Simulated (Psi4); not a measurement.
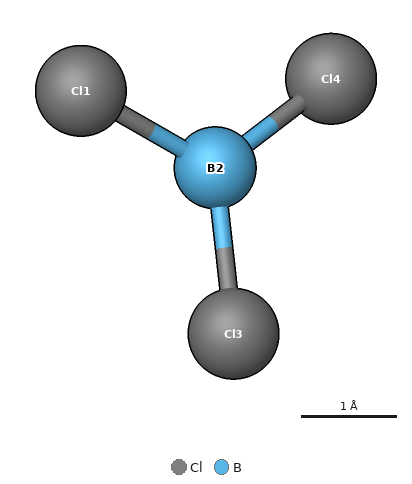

Fig. 1: The input geometry (ball-and-stick view, seen at a tilt; atoms are numbered from 1 in the order of the input).

## Run report: BCl3 (charge +1), geometry relaxation (part 1 of 3)

System: BCl3, charge +1, multiplicity 2.
Method: PBE0/STO-3G, UKS (Psi4 1.11).

The geometry was optimised with PBE0/STO-3G.

**Log**
```
Psi4 1.11 release

gradient() will perform analytic gradient computation.

   => Loading Basis Set <=

    Name: STO-3G
    Role: ORBITAL
    Keyword: BASIS

         ---------------------------------------------------------
                                   SCF
                              UKS Reference
                        1 Threads,   1525 MiB Core
         ---------------------------------------------------------

  ==> Geometry <==

    Molecular point group: c1
    Full point group: C1

    Geometry (in Angstrom), charge = 1, multiplicity = 2:

       Center              X                  Y                   Z               Mass
    ------------   -----------------  -----------------  -----------------  -----------------
         CL           0.000083496318     0.000111454400    -1.767402714164    34.968852682000
         B            0.000083496318     0.000111454400    -0.000091714164    11.009305360000
         CL           0.000083496318    -1.530474893982     0.883382946391    34.968852682000
         CL          -0.000193279929     1.530328350198     0.884048642305    34.968852682000

  Running in c1 symmetry.

  Rotational constants: A =      0.10292  B =      0.10288  C =      0.05145 [cm^-1]
  Rotational constants: A =   3085.47395  B =   3084.19532  C =   1542.41725 [MHz]
  Nuclear repulsion =  226.237863780928819

  Charge       = 1
  Multiplicity = 2
  Electrons    = 55
  Nalpha       = 28
  Nbeta        = 27

  ==> Algorithm <==

  SCF Algorithm Type is DF.
  DIIS enabled.
  MOM disabled.
  Fractional occupation disabled.
  Guess Type is SAD.
  Energy threshold   = 1.00e-08
  Density threshold  = 1.00e-08
  Integral threshold = 1.00e-12

  ==> Primary Basis <==

  Basis Set: STO-3G
    Blend: STO-3G
    Number of shells: 18
    Number of basis functions: 32
    Number of Cartesian functions: 32
    Spherical Harmonics?: true
    Max angular momentum: 1

  ==> DFT Potential <==

   => LibXC <=

    Version 7.1.2

   => Composite Functional: PBE0 <=

    PBE0 Hyb-GGA Exchange-Correlation Functional

    Deriv               =              1
    GGA                 =           TRUE
    Meta                =          FALSE

    Exchange Hybrid     =           TRUE
    MP2 Hybrid          =          FALSE

   => Exchange Functionals <=

    0.7500   Perdew, Burke & Ernzerhof

   => Exact (HF) Exchange <=

    0.2500               HF

   => Correlation Functionals <=

    1.0000   Perdew, Burke & Ernzerhof

   => LibXC Density Thresholds  <==

    XC_HYB_GGA_XC_PBEH:  1.00E-15

   => Molecular Quadrature <=

    Radial Scheme          =       TREUTLER
    Pruning Scheme         =           NONE
    Nuclear Scheme         =       TREUTLER

    Blocking Scheme        =         OCTREE
    BS radius alpha        =              1
    Pruning alpha          =              1
    Radial Points          =             75
    Spherical Points       =            302
    Total Points           =          79585
    Total Blocks           =            670
    Max Points             =            255
    Max Functions          =             26
    Weights Tolerance      =       1.00E-15

   => Loading Basis Set <=

    Name: (STO-3G AUX)
    Role: JKFIT
    Keyword: DF_BASIS_SCF

  ==> Integral Setup <==

  DFHelper Memory: AOs need 0.005 GiB; user supplied 1.069 GiB.
  SCF_SUBTYPE=INCORE selected. In-core MEM_DF algorithm will be used.
  Using in-core AOs.

  ==> MemDFJK: Density-Fitted J/K Matrices <==

    J tasked:                   Yes
    K tasked:                   Yes
    wK tasked:                   No
    Memory [MiB]:              1095
    Algorithm:                 Core
    Schwarz Cutoff:           1E-12
    Mask sparsity (%):      14.6484
    Fitting Condition:        1E-10

   => Auxiliary Basis Set <=

  Basis Set: (STO-3G AUX)
    Blend: DEF2-UNIVERSAL-JKFIT
    Number of shells: 139
    Number of basis functions: 459
    Number of Cartesian functions: 554
    Spherical Harmonics?: true
    Max angular momentum: 4

  Cached 100.0% of DFT collocation blocks in 0.048 [GiB].

  Minimum eigenvalue in the overlap matrix is 2.8381553455E-01.
  Reciprocal condition number of the overlap matrix is 1.5002761301E-01.
    Using symmetric orthogonalization.

  ==> Pre-Iterations <==

  SCF Guess: Superposition of Atomic Densities via on-the-fly atomic UHF (no occupation information).

   -------------------------
    Irrep   Nso     Nmo
   -------------------------
     A         32      32
   -------------------------
    Total      32      32
   -------------------------

  ==> Iterations <==

                           Total Energy        Delta E     RMS |[F,P]|

   @DF-UKS iter SAD: -1389.06867480173833   -1.38907e+03   0.00000e+00
   @DF-UKS iter   1: -1389.26258794480304   -1.93913e-01   1.23884e-02 DIIS/ADIIS
   @DF-UKS iter   2: -1389.12193328924104    1.40655e-01   2.00341e-02 DIIS/ADIIS
   @DF-UKS iter   3: -1389.40359316520221   -2.81660e-01   6.55364e-04 DIIS/ADIIS
   @DF-UKS iter   4: -1389.40393699079914   -3.43826e-04   4.92913e-05 DIIS
   @DF-UKS iter   5: -1389.40393240412254    4.58668e-06   8.01228e-05 DIIS
   @DF-UKS iter   6: -1389.40394093269197   -8.52857e-06   7.72898e-06 DIIS
   @DF-UKS iter   7: -1389.40394109552790   -1.62836e-07   1.11037e-06 DIIS
   @DF-UKS iter   8: -1389.40394109372983    1.79807e-09   1.80240e-06 DIIS
   @DF-UKS iter   9: -1389.40394109795125   -4.22142e-09   1.24254e-07 DIIS
   @DF-UKS iter  10: -1389.40394109796739   -1.61435e-11   1.66751e-08 DIIS
   @DF-UKS iter  11: -1389.40394109796807   -6.82121e-13   5.62495e-09 DIIS
  Energy and wave function converged.

  ==> Post-Iterations <==

   Electrons on quadrature grid:
      Nalpha   =   28.0000011319 ; deviation = 1.132e-06
      Nbeta    =   27.0000011028 ; deviation = 1.103e-06
      Ntotal   =   55.0000022347 ; deviation = 2.235e-06

   @Spin Contamination Metric:   1.189367468E-03
   @S^2 Expected:                7.500000000E-01
   @S^2 Observed:                7.511893675E-01
   @S   Expected:                5.000000000E-01
   @S   Observed:                5.000000000E-01

    Orbital Energies [Eh]
    ---------------------

    Alpha Occupied:

       1A   -101.052215     2A   -101.052162     3A   -101.052151
       4A     -9.733226     5A     -9.733139     6A     -9.733109
       7A     -7.480457     8A     -7.480310     9A     -7.480277
      10A     -7.475636    11A     -7.475387    12A     -7.475349
      13A     -7.468912    14A     -7.468721    15A     -7.468687
      16A     -7.082506    17A     -1.173154    18A     -1.115274
      19A     -1.115264    20A     -0.775272    21A     -0.714983
      22A     -0.714972    23A     -0.662900    24A     -0.615930
      25A     -0.615887    26A     -0.599111    27A     -0.595311
      28A     -0.595289

    Alpha Virtual:

      29A     -0.277941    30A     -0.142290    31A     -0.037653
      32A     -0.037572

    Beta Occupied:

       1A   -101.050431     2A   -101.050380     3A   -101.050368
       4A     -9.730906     5A     -9.730813     6A     -9.730783
       7A     -7.479231     8A     -7.479082     9A     -7.479048
      10A     -7.468293    11A     -7.468046    12A     -7.468011
      13A     -7.467688    14A     -7.467497    15A     -7.467464
      16A     -7.083449    17A     -1.159733    18A     -1.097386
      19A     -1.097383    20A     -0.767914    21A     -0.702178
      22A     -0.702178    23A     -0.658319    24A     -0.587409
      25A     -0.587391    26A     -0.571994    27A     -0.571957

    Beta Virtual:

      28A     -0.503637    29A     -0.278986    30A     -0.139022
      31A     -0.034110    32A     -0.034029

    Final Occupation by Irrep:
              A
    DOCC [    27 ]
    SOCC [     1 ]
    NA   [    28 ]
    NB   [    27 ]

  @DF-UKS Final Energy: -1389.40394109796807

   => Energetics <=

    Nuclear Repulsion Energy =            226.2378637809288193
    One-Electron Energy =               -2353.3868671691625423
    Two-Electron Energy =                 803.7849508522330098
    DFT Exchange-Correlation Energy =     -66.0398885619675866
    Empirical Dispersion Energy =           0.0000000000000000
    VV10 Nonlocal Energy =                  0.0000000000000000
    Total Energy =                      -1389.4039410979680724

  UHF NO Occupations:
  HONO-2 :   26  A 1.9997878
  HONO-1 :   27  A 1.9997877
  HONO-0 :   28  A 1.0000000
  LUNO+0 :   29  A 0.0002123
  LUNO+1 :   30  A 0.0002122
  LUNO+2 :   31  A 0.0001305
  LUNO+3 :   32  A 0.0000397

Computation Completed

Properties will be evaluated at   0.000000,   0.000000,   0.000000 [a0]

Properties computed using the SCF density matrix

 Multipole Moments:

 ------------------------------------------------------------------------------------
     Multipole            Electronic (a.u.)      Nuclear  (a.u.)        Total (a.u.)
 ------------------------------------------------------------------------------------

 L = 1.  Multiply by 2.5417464519 to convert [e a0] to [Debye]
 Dipole X            :          0.0001561           -0.0000556            0.0001006
 Dipole Y            :         -0.0000822           -0.0000742           -0.0001564
 Dipole Z            :          0.0000398            0.0000610            0.0001008
 Magnitude           :                                                    0.0002115

 ------------------------------------------------------------------------------------

	total time  =          2 seconds =       0.03 minutes

         ------------------------------------------------------------
                                   SCF GRAD
         ------------------------------------------------------------

  ==> Geometry <==

    Molecular point group: c1
    Full point group: C1

    Geometry (in Angstrom), charge = 1, multiplicity = 2:

       Center              X                  Y                   Z               Mass
    ------------   -----------------  -----------------  -----------------  -----------------
         CL           0.000083496318     0.000111454400    -1.767402714164    34.968852682000
         B            0.000083496318     0.000111454400    -0.000091714164    11.009305360000
         CL           0.000083496318    -1.530474893982     0.883382946391    34.968852682000
         CL          -0.000193279929     1.530328350198     0.884048642305    34.968852682000

  Nuclear repulsion =  226.237863780928876

  ==> Basis Set <==

  Basis Set: STO-3G
    Blend: STO-3G
    Number of shells: 18
    Number of basis functions: 32
    Number of Cartesian functions: 32
    Spherical Harmonics?: true
    Max angular momentum: 1

  ==> DFJKGrad: Density-Fitted SCF Gradients <==

    Gradient:                    1
    J tasked:                  Yes
    K tasked:                  Yes
    wK tasked:                  No
    Integrals threads:           1
    Memory [MiB]:             1144
    Schwarz Cutoff:          1E-12
    Fitting Condition:       1E-10

   => Auxiliary Basis Set <=

  Basis Set: (STO-3G AUX)
    Blend: DEF2-UNIVERSAL-JKFIT
    Number of shells: 139
    Number of basis functions: 459
    Number of Cartesian functions: 554
    Spherical Harmonics?: true
    Max angular momentum: 4

   => Molecular Quadrature <=

    Radial Scheme          =       TREUTLER
    Pruning Scheme         =           NONE
    Nuclear Scheme         =       TREUTLER

    Blocking Scheme        =         OCTREE
    BS radius alpha        =              1
    Pruning alpha          =              1
    Radial Points          =             75
    Spherical Points       =            302
    Total Points           =          79585
    Total Blocks           =            670
    Max Points             =            255
    Max Functions          =             26
    Weights Tolerance      =       1.00E-15

  -Total Gradient:
     Atom            X                  Y                   Z
    ------   -----------------  -----------------  -----------------
       1       -0.000003284888     0.000031596040     0.003036498493
       2        0.000009600666    -0.000054116964     0.000023992648
       3       -0.000003401268     0.002656673945    -0.001536884635
       4       -0.000002961047    -0.002599671204    -0.001536407951

	total time  =          0 seconds =       0.00 minutes

    			-----------------------------------------

    			 OPTKING 3.0: for geometry optimizations

    			        with contributions from

    			-----------------------------------------

	                            ===> Fragment 1 <==

	 Z (Atomic Numbers)          Masses                          Geom
	      17.000000            34.968853          0.00015779  0.00021062 -3.33990708
	       5.000000            11.009305          0.00015779  0.00021062 -0.00017331
	      17.000000            34.968853          0.00015779 -2.89217839  1.66935183
	      17.000000            34.968853         -0.00036525  2.89190146  1.67060982

	 - Coordinate -           - BOHR/RAD -       - ANG/DEG -
	 R(1,2)           =         3.339734           1.767311
	 R(2,3)           =         3.339645           1.767264
	 R(2,4)           =         3.339670           1.767277
	 B(1,2,3)         =         2.094292         119.994110
	 B(1,2,4)         =         2.094723         120.018789
	 B(3,2,4)         =         2.094170         119.987100
	 O(1,2,3,4)       =         0.000157           0.008973
	 O(3,2,1,4)       =        -0.000157          -0.008975
	 O(4,2,1,3)       =         0.000157           0.008973

	        --- Internal Coordinate Step in ANG or DEG, aJ/ANG or AJ/DEG ---
	-------------------------------------------------------------------------------
	           Coordinate      Previous         Force          Change          New
	           ----------      --------        ------          ------        ------
	               R(1,2)       1.76731        0.02504        0.00557       1.77288
	               R(2,3)       1.76726        0.02521        0.00561       1.77287
	               R(2,4)       1.76728        0.02493        0.00554       1.77282
	             B(1,2,3)     119.99411       -0.00000       -0.00483     119.98928
	             B(1,2,4)     120.01879        0.00000        0.01152     120.03031
	             B(3,2,4)     119.98710       -0.00000       -0.00704     119.98006
	           O(1,2,3,4)       0.00897       -0.00000       -0.19556      -0.18659
	           O(3,2,1,4)      -0.00898        0.00000        0.19566       0.18668
	           O(4,2,1,3)       0.00897       -0.00000       -0.19558      -0.18660
	-------------------------------------------------------------------------------

	                                 ==> Convergence Check <==

	Measures of convergence in internal coordinates in au.

	Criteria marked as inactive (o), active & met (*), and active & unmet ( ).

	----------------------------------------------------------------------------------------------~
	   Step    Total Energy     Delta E     Max Force     RMS Force      Max Disp      RMS Disp   ~
	----------------------------------------------------------------------------------------------~
	  Convergence Criteria     1.00e-06 *    3.00e-04 *             o    1.20e-03 *             o~
	----------------------------------------------------------------------------------------------~
	     1   -1389.40394110   -1.39e+03      3.06e-03      1.76e-03 o    1.06e-02      6.39e-03 o  ~
	----------------------------------------------------------------------------------------------

Next Geometry in Ang
	Fragment 1 (Ang)

	   Cl   0.0005881364   0.0000201140  -1.7730191962
	    B  -0.0014293454   0.0001885776  -0.0001396908
	   Cl   0.0005879685  -1.5352407324   0.8861569505
	   Cl   0.0003104495   1.5351084058   0.8869390969

    Structure for next step:
    Molecular point group: c1
    Full point group: C1

    Geometry (in Angstrom), charge = 1, multiplicity = 2:

    CL
    B             1    1.772881
    CL            2    1.772870      1  119.989281
    CL            2    1.772820      3  119.980058      1 -179.784571

gradient() will perform analytic gradient computation.

  ==> Geometry <==

    Molecular point group: c1
    Full point group: C1

    Geometry (in Angstrom), charge = 1, multiplicity = 2:

       Center              X                  Y                   Z               Mass
    ------------   -----------------  -----------------  -----------------  -----------------
         CL          -0.001741809084     0.000207965663    -1.773028266899    34.968852682000
         B           -0.001741809084     0.000207965663    -0.000147605543    11.009305360000
         CL          -0.001741809084    -1.535308536714     0.886000261853    34.968852682000
         CL           0.004031994983     1.535035096856     0.887074475959    34.968852682000

  Running in c1 symmetry.

  Rotational constants: A =      0.10228  B =      0.10222  C =      0.05113 [cm^-1]
  Rotational constants: A =   3066.41798  B =   3064.52985  C =   1532.73716 [MHz]
  Nuclear repulsion =  225.526776588834906
```

Time and hardware: the Psi4 run behind this (4 atoms in its input) took 7.5 s (wall time) on one thread of Intel Xeon 6975P-C (Granite Rapids). Launch command: `psi4 -n 1 bcl3.in bcl3.out`. The host was shared, so the time is rough.
